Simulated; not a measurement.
# Dielectric response of SiC (10-10) films, part 5 of 5

How well do thin wurtzite SiC (10-10) films screen a perpendicular field?

Plane-wave DFT, PBE, built-in PAW (the session's first sound run).

So far. Step 26 (The bulk crystal): The gap is 2.26 eV. Step 27 (Band edges against the vacuum, levels PBE): The program warns that the averaged potential varies by 0.05 eV in the slab's middle, which these edges carry as an error.

## Step 28: The bulk with HSE06, k-mesh 8×8×4

This step: plane-wave DFT, HSE06, built-in PAW.

System of this step: wurtzite SiC. It takes space group P6_3mc (No. 186, hexagonal). The conventional cell has a = 3.080 Å, b = 3.080 Å, c = 5.050 Å, α = 90.00°, β = 90.00°, γ = 120.00°. Si has 4 C at 1.89 Å nearest. Nearest to C lie 4 Si at 1.89 Å. Farther neighbours are not listed.

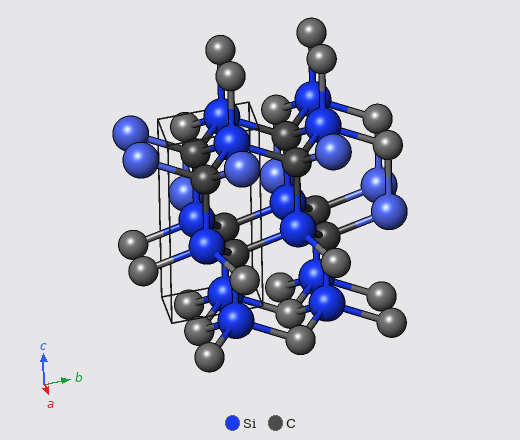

The cell of this step (silicon blue, carbon dark grey). 2×2×1 cells are drawn. Some periodic images of atoms are drawn too.

A hybrid functional removes part of the gap error, and is affordable in the small bulk cell.

Input file input.yaml:

```yaml
crystal:
  lattice:
    - [3.08, 0.0, 0.0]
    - [-1.54, 2.6673582437, 0.0]
    - [0.0, 0.0, 5.05]
  atoms:
    - { symbol: Si, position: [0.3333333333, 0.6666666667, 0.0] }
    - { symbol: Si, position: [0.6666666667, 0.3333333333, 0.5] }
    - { symbol: C, position: [0.3333333333, 0.6666666667, 0.375] }
    - { symbol: C, position: [0.6666666667, 0.3333333333, 0.875] }
kpoints:
  mp_grid: { grid: [8, 8, 4] }
hamiltonian:
  xc: hse06
scf:
  occupations: { method: fixed }
  convergence: { dr2_threshold: 1.0e-08 }
output:
  eigenvalues: true
checkpoint:
  write: bulk-hse.run
  compress: false
  write_wavefunctions: false
```

Launch:

```sh
dft run input.yaml --threads 4 --pin off --max-ram 8192MiB --backend cpu --events-out ev --progress --plain --runs-dir out
```

Numbers of over 12 decimals in the logs are rounded to 6 here.

The log of the run:

```text
[...]
davidson cushion auto → on  (no smearing: the cushion is to keep the highest requested band from converging to the state above it; pin scf.eigensolver.cushion to override)
Crystal: 4 atoms, lattice volume = 41.488 Å³
Basis set: ecut = 420 eV, 785 PW (Γ)
Bands: 12, of which v1, the nominal top of the filled ones, is band 8 counted from 1 (7 counted from 0)
Symmetry: 12 space group operations
[...]
k-points: 30 of 256 (time reversal used)
[...]
SCF iter   1: F=—  HF=-1774.295994 eV  |F-HF|=—  |Δ(HF+E_count)|=         —  Δρ=2.30e-3  dr2=2.20e-3  ethr=1.77e-3  ⟨swp⟩=7.1  Hψ=1959  notcnv=0
[...]
SCF iter   2: F=-1774.295865 eV  HF=-1774.295812 eV  |F-HF|=5.24e-5  |Δ(HF+E_count)|=   1.82e-4  Δρ=7.98e-4  dr2=1.39e-4  ethr=8.52e-7  ⟨swp⟩=2.4  Hψ=2032  notcnv=0
SCF 1 stopped early in 2 iterations: F = -1774.295865 eV  dr2 = 1.39e-4
[...]
Exchange kernel: α = 0.2500, screened, ω = 0.2079 Å⁻¹, Wigner–Seitz truncation, v(0) = 1046.3516 eV·Å³, q-mesh 8×8×4, nearest image of the exchange supercell L = 20.20 Å, pair-density grid 15×15×24, without the augmentation charges, whose exchange is taken in its separable form by FFT convolution over the k-point mesh (sized by the pseudopotential files, 18×18×36 at the most), smooth part of the exact exchange by density-matrix convolution
Frozen-core exchange: fock
SCF iter   1: F=—  HF=-1775.571462 eV  |F-HF|=—  |Δ(HF+E_count)|=         —  Δρ=5.41e-3  dr2=7.61e-3  ethr=8.72e-6  ⟨swp⟩=7.1  Hψ=1869  notcnv=0
[...]
SCF iter   5: F=-1775.572619 eV  HF=-1775.572621 eV  |F-HF|=1.71e-6  |Δ(HF+E_count)|=   5.25e-5  Δρ=1.12e-4  dr2=4.18e-6  ethr=1.45e-7  ⟨swp⟩=3.6  Hψ=1125  notcnv=0  defer=1
SCF 2 stopped early in 5 iterations: F = -1775.572619 eV  dr2 = 4.18e-6
[...]
hybrid outer 1: dexx = +5.358e-3 eV, tail = 1.32e-5 eV
[...]
Frozen-core exchange: fock
SCF iter   1: F=—  HF=-1775.572581 eV  |F-HF|=—  |Δ(HF+E_count)|=         —  Δρ=4.07e-5  dr2=8.12e-7  ethr=4.12e-7  ⟨swp⟩=2.3  Hψ=849  notcnv=0
[...]
SCF iter   3: F=-1775.572581 eV  HF=-1775.572581 eV  |F-HF|=2.66e-9  |Δ(HF+E_count)|=   6.15e-8  Δρ=4.08e-6  dr2=5.00e-9  ethr=9.20e-11  ⟨swp⟩=4.4  Hψ=1273  notcnv=0  defer=20
SCF 3 converged in 3 iterations: F = -1775.572581 eV  dr2 = 5.00e-9
hybrid outer 2: dexx = +9.219e-8 eV, tail = 1.12e-8 eV, Δε = 1.62e-3 eV (about 7.92e-5 eV left of the loop's levels)
hybrid SCF converged: 2 outer / 8 inner (+2 warm-up), last move |dexx| = 9.22e-8 eV, tail = 1.12e-8 eV
[...]
Free energy (F): -1775.572581 eV
Frozen-core exchange: fock
[...]
Internal energy: -1775.572581 eV  (E = F + TS)
E sigma→0 (E₀):  -1775.572581 eV
Fermi energy:    9.020216 eV
[...]
--- Band table (eV; the first three rows and the last of 30) ---
  k-point 0: bands = [... 4 lower, 7.5570, 8.8679, 9.0202, 9.0202, 14.9255, 16.4556, 16.8789, 16.8789]
  k-point 1: bands = [... 4 lower, 7.7423, 7.7423, 8.7720, 8.7720, 15.2240, 17.0043, 17.0043, 17.2601]
  k-point 2: bands = [... 4 lower, 8.2262, 8.2262, 8.2262, 8.2262, 16.0814, 16.0814, 17.6046, 17.6046]
  k-point 29: bands = [... 4 lower, 3.3323, 3.3323, 7.0381, 7.0381, 14.8956, 14.8956, 16.5708, 16.5708]
```

Wall time 9.2 s (4 threads of Arm Neoverse V1, shared host); peak memory 1.4 GiB; 31 s of CPU time.

A gap read on the k-mesh alone can miss the band edges.

Numbers from this step:

```
gap on the k-mesh : 3.404 eV
```

The gap is 3.40 eV.

## Step 29: Band edges against the vacuum, levels HSE06

This step: plane-wave DFT, PBE, built-in PAW; band edges against the vacuum, bulk levels by HSE06.

System of this step: SiC (10-10), 6 units. The cell holds 24 atoms: 12 Si and 12 C. Its edges and angles: a = 3.080 Å, b = 5.050 Å, c = 32.226 Å, α = 90.0°, β = 90.0°, γ = 90.0°. It derives from SiC (wurtzite SiC). Vacuum lies along c.

The same line-up with the hybrid's levels.

Input file align.yaml:

```yaml
surface:
  bulk: { run: bulk.run, levels_from: { run: bulk-hse.run } }
  slab: { run: end6.run, axis: 3 }
  face: plus
  period: 2.66736
```

Launch:

```sh
dft align-bands align.yaml -- --threads 4 --pin off
```

The log of the run:

```text
plus face
ionisation energy 6.143 eV
electron affinity 2.739 eV
  bulk: levels by hse06 on the potential of pbe; from 14.78 to 17.45 Å its average varies by 0.0484 eV and climbs by -0.0000; the bulk's density to 0.46 % (its layers are strained against the bulk's: take a thicker slab or side, or run the bulk at their strain)
  vacuum: slopes by 0.0000 eV/Å; line-up 13.2649 eV
  of the bulk's run: of the levels' run: its band edges are its mesh's, and a band can turn off it. A run with kpoints.band_path: { path: [VBM, CBM], npoints: 1 } finds the zone's; its band edges are of a coarser mesh than the slab's or the interface's, whose density can shift them: a run under levels_from is taken as it is
[...]
```

Run time: 0.1 s. Hardware: 4 threads.

This step gave:

```yaml
ionisation_energy: 6.143 eV
electron_affinity: 2.739 eV
```

Check by hand: ionisation energy less affinity, 6.14 − (2.74) = 3.40 eV, is the bulk gap at this level.

The program warns that the averaged potential varies by 0.05 eV in the slab's middle, which these edges carry as an error.

## Step 30: The same run with other settings

This step: plane-wave DFT, PBE, built-in PAW, but for the change named below.

System of this step: SiC (10-10), 3 units. The cell holds 12 atoms: 6 Si and 6 C. Cell: a = 3.080 Å, b = 5.050 Å, c = 24.224 Å, α = 90.0°, β = 90.0°, γ = 90.0°. It derives from SiC (wurtzite SiC). Vacuum lies along c.

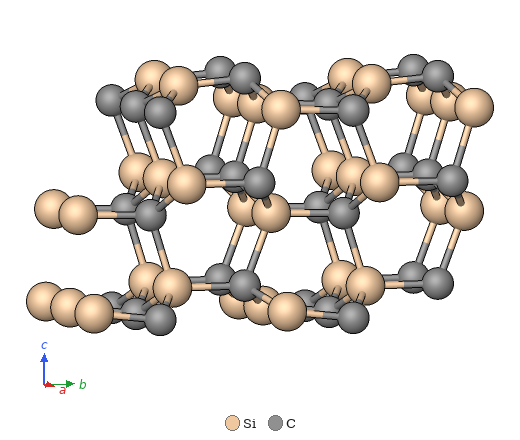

The cell of this step (silicon light orange, carbon grey). 2×2×1 cells are drawn. Some periodic images of atoms are drawn too.

A run with a changed input: it repeats the earlier run at 0.05 V/Å, 3 units with scf.occupations.method from fixed to tetrahedron and hamiltonian.dispersion to d3bjatm.

Input file input.yaml:

```yaml
crystal:
  lattice:
    - [3.08, 0.0, 0.0]
    - [0.0, 5.05, 0.0]
    - [0.0, 0.0, 24.2238359019]
  atoms:
    - { symbol: Si, position: [0.0, 0.0233815648, 0.3814792391] }
    - { symbol: C, position: [0.0, 0.3653669837, 0.3741895401] }
    - { symbol: Si, position: [0.5, 0.4913093026, 0.4045410392] }
    - { symbol: C, position: [0.5, 0.8650714966, 0.4062395562] }
    - { symbol: Si, position: [0.5, 0.0025679092, 0.4827342851] }
    - { symbol: C, position: [0.5, 0.3773029077, 0.4817808676] }
    - { symbol: Si, position: [0.0, 0.5025678776, 0.5172657361] }
    - { symbol: C, position: [0.0, 0.8773028867, 0.5182191092] }
    - { symbol: Si, position: [0.0, -0.0086907092, 0.5954589769] }
    - { symbol: C, position: [0.0, 0.3650714503, 0.593760413] }
    - { symbol: Si, position: [0.5, 0.5233814252, 0.6185207885] }
    - { symbol: C, position: [0.5, 0.8653669049, 0.625810449] }
kpoints:
  mp_grid: { grid: [8, 6, 1] }
hamiltonian:
  xc: pbe
  dispersion: d3bjatm
scf:
  occupations: { method: tetrahedron }
  convergence: { dr2_threshold: 1.0e-10 }
efield:
  axis: 3
  dipole_correction: true
  ramp_position: 0.97
  ramp_width: 0.06
  amplitude: 0.05
output:
  write_potential: true
  write_density: true
  volumetric_format: npy
```

Launch:

```sh
dft run input.yaml --threads 4 --pin off --max-ram 8192MiB --backend cpu --events-out ev --progress --plain --runs-dir out
```

The log of the run:

```text
band count auto-derived: 37 (N_el = 48.0; filled up to band 24; 36 by the electrons, moments and atoms)
[...]
Crystal: 12 atoms, lattice volume = 376.778 Å³
Basis set: ecut = 420 eV, 7343 PW (Γ)
Bands: 37, of which v1, the nominal top of the filled ones, is band 24 counted from 1 (23 counted from 0)
Symmetry: 2 space group operations
k-points: 20 of 48 (time reversal used)
[...]
SCF iter   1: F=—  HF=-5334.202163 eV  |F-HF|=—  |Δ(HF+E_count)|=         —  Δρ=9.27e-2  dr2=4.46e1  ethr=3.10e-3  p=0.036 e·Å  D=1.75e-2 V/Å  ΔV_dip=-0.42 eV  dr2_dipole=2.11e-4  V_vac-E_F(+/−)=10.39/9.71 eV  ⟨swp⟩=8.7  Hψ=4820  notcnv=0  defer=34
[...]
SCF iter  14: F=-5321.074354 eV  HF=-5321.074354 eV  |F-HF|=2.91e-11  |Δ(HF+E_count)|=  1.80e-10  Δρ=1.05e-7  dr2=2.72e-11  ethr=1.00e-12  p=0.034 e·Å  D=1.62e-2 V/Å  ΔV_dip=-0.39 eV  dr2_dipole=3.20e-16  V_vac-E_F(+/−)=5.76/5.04 eV  ⟨swp⟩=14.2  Hψ=4165  notcnv=0
SCF 1 converged in 14 iterations: F = -5321.074354 eV  dr2 = 2.72e-11
[...]
SCF converged after 14 iterations
[...]
Free energy (F): -5321.074354 eV
[...]
Internal energy: -5321.074354 eV  (E = F + TS)
E sigma→0 (E₀):  -5321.074354 eV
Fermi energy:    -0.415661 eV
Dipole field:    D = 0.016154 V/Å  (p = 0.033636 e·Å, saw-weighted, corrected)
Work function:   not extracted (applied field tilts the vacuum); planar V_es + V_field profile in the machine report
[...]
--- Band table (eV; the first three rows and the last of 20) ---
  k-point 0: bands = [... 20 lower, -1.1976, -1.1429, -0.7962, -0.4378, 1.9848, 2.1778, 2.6755, 3.3425, ... 9 higher]
  k-point 1: bands = [... 20 lower, -1.5550, -1.2382, -0.9297, -0.5741, 1.9666, 2.2242, 2.5826, 3.0841, ... 9 higher]
  k-point 2: bands = [... 20 lower, -1.8165, -1.3283, -1.2621, -0.7576, 1.8225, 2.0480, 2.7872, 2.9574, ... 9 higher]
  k-point 19: bands = [... 20 lower, -2.5854, -2.5847, -0.8852, -0.8534, 0.9845, 1.0155, 3.2340, 3.2417, ... 9 higher]
```

Elapsed: 13 s, on 4 threads; peak memory 0.79 GiB; 51 s of CPU time.

Numbers from this step:

| Property | Result |
| --- | --- |
| gap on the k-mesh | 1.400 eV |
| dipole along the normal | 0.03364 e·Å |

```
                     quantity  this run  earlier run  difference
dipole along the normal (e·Å)   0.03364      0.03364     -3.4e-7
       gap on the k-mesh (eV)     1.400        1.400      5.5e-7
```

Nothing in the table moves by 0.01 in its unit (for the dipole 0.5 % and 5e-5 e·Å).

## Step 31: Varying the input: efield.amplitude = 0.3

This step: plane-wave DFT, PBE, built-in PAW.

Another changed input: it repeats the earlier run at 0.05 V/Å, 3 units with efield.amplitude from 0.05 to 0.3.

Edit input.yaml of step 30 so:

```diff
@@ -22,5 +22,4 @@
   xc: pbe
-  dispersion: d3bjatm
 scf:
-  occupations: { method: tetrahedron }
+  occupations: { method: fixed }
   convergence: { dr2_threshold: 1.0e-10 }
@@ -31,3 +30,3 @@
   ramp_width: 0.06
-  amplitude: 0.05
+  amplitude: 0.3
 output:
```

The log of the run:

```text
[...]
Crystal: 12 atoms, lattice volume = 376.778 Å³
Basis set: ecut = 420 eV, 7343 PW (Γ)
Bands: 36, of which v1, the nominal top of the filled ones, is band 24 counted from 1 (23 counted from 0)
Symmetry: 2 space group operations
k-points: 20 of 48 (time reversal used)
[...]
SCF iter   1: F=—  HF=-5331.489620 eV  |F-HF|=—  |Δ(HF+E_count)|=         —  Δρ=9.27e-2  dr2=4.46e1  ethr=3.10e-3  p=0.219 e·Å  D=1.05e-1 V/Å  ΔV_dip=-2.54 eV  dr2_dipole=7.61e-3  V_vac-E_F(+/−)=12.02/8.07 eV  ⟨swp⟩=5.9  Hψ=3877  notcnv=0  defer=186
[...]
SCF iter  14: F=-5318.367974 eV  HF=-5318.367974 eV  |F-HF|=1.55e-11  |Δ(HF+E_count)|=  4.74e-10  Δρ=1.31e-7  dr2=3.80e-11  ethr=1.00e-12  p=0.202 e·Å  D=9.70e-2 V/Å  ΔV_dip=-2.35 eV  dr2_dipole=8.11e-14  V_vac-E_F(+/−)=7.47/3.32 eV  ⟨swp⟩=21.4  Hψ=5698  notcnv=0
SCF 1 converged in 14 iterations: F = -5318.367974 eV  dr2 = 3.80e-11
[...]
SCF converged after 14 iterations
[...]
Free energy (F): -5318.367974 eV
[...]
Internal energy: -5318.367974 eV  (E = F + TS)
E sigma→0 (E₀):  -5318.367974 eV
Fermi energy:    -0.409661 eV
Dipole field:    D = 0.096988 V/Å  (p = 0.201950 e·Å, saw-weighted, corrected)
Work function:   not extracted (applied field tilts the vacuum); planar V_es + V_field profile in the machine report
[...]
--- Band table (eV; the first three rows and the last of 20) ---
  k-point 0: bands = [... 20 lower, -1.1993, -1.1570, -0.7969, -0.4328, 1.9263, 2.2074, 2.6776, 3.3295, ... 8 higher]
  k-point 1: bands = [... 20 lower, -1.5558, -1.2511, -0.9304, -0.5682, 1.9089, 2.2583, 2.5812, 3.0738, ... 8 higher]
  k-point 2: bands = [... 20 lower, -1.8209, -1.3448, -1.2620, -0.7503, 1.7545, 2.1011, 2.7780, 2.9518, ... 8 higher]
  k-point 19: bands = [... 20 lower, -2.5883, -2.5828, -0.9697, -0.7789, 0.9022, 1.0876, 3.2055, 3.2509, ... 8 higher]
```

The job ended after 14 s (4 threads; peak memory 0.78 GiB).

Numbers from this step:

```yaml
gap_on_the_k_mesh: 1.312 eV
dipole_along_the_normal: 0.2019 e·Å
```

| quantity | this run | earlier run | difference |
| --- | --- | --- | --- |
| dipole along the normal (e·Å) | 0.2019 | 0.03364 | 0.17 |
| gap on the k-mesh (eV) | 1.312 | 1.400 | -0.088 |

The applied field differs between the two, so the dipoles differ in any case.

Besides the dipole, what moves beyond 0.01 in its unit (for the dipole 0.5 % and 5e-5 e·Å): gap on the k-mesh (-0.0883 eV).

## Step 32: What came out

```yaml
electronic_eps_from_the_thickness_series: 6.84
static_eps_from_the_thickness_series: 10.4
local_electronic_eps_middle_of_6_units: 7.17
ionisation_energy_levels_by_pbe: 5.56 eV
electron_affinity_levels_by_pbe: 3.30 eV
ionisation_energy_levels_by_hse06: 6.14 eV
electron_affinity_levels_by_hse06: 2.74 eV
```

What this shows: The films give an electronic ε of 6.84 and a static ε of 10.4. The slope of the series and the field inside the thickest film give 6.84 and 7.17, in agreement. Ions raise ε from 6.84 to 10.4. The static value rests on two thicknesses alone. HSE06 levels deepen the valence edge by 0.58 eV on the same PBE surface dipole. The alignment warns that the averaged potential still varies by 0.05 eV in the slab's middle, which the band edges carry as an error. The in-plane lattice constants are held at typed bulk values. Semilocal functionals tend to overestimate the electronic ε a little.

[Logs are printed without paths, hosts, clocks, repeated set-up lines and the standing remarks that a program may print on its own settings, such as how far it seeks lower states.]

[Hosts, paths, dates, database ids (printed as entryN), source tags and the programs' standing remarks are cut or masked in the printed files.]

[Maps of the electrostatic potential energy from the program leave out the sawtooth potential of an applied field or a dipole correction, so their vacuum need not be flat; planar profiles and work functions include it.]
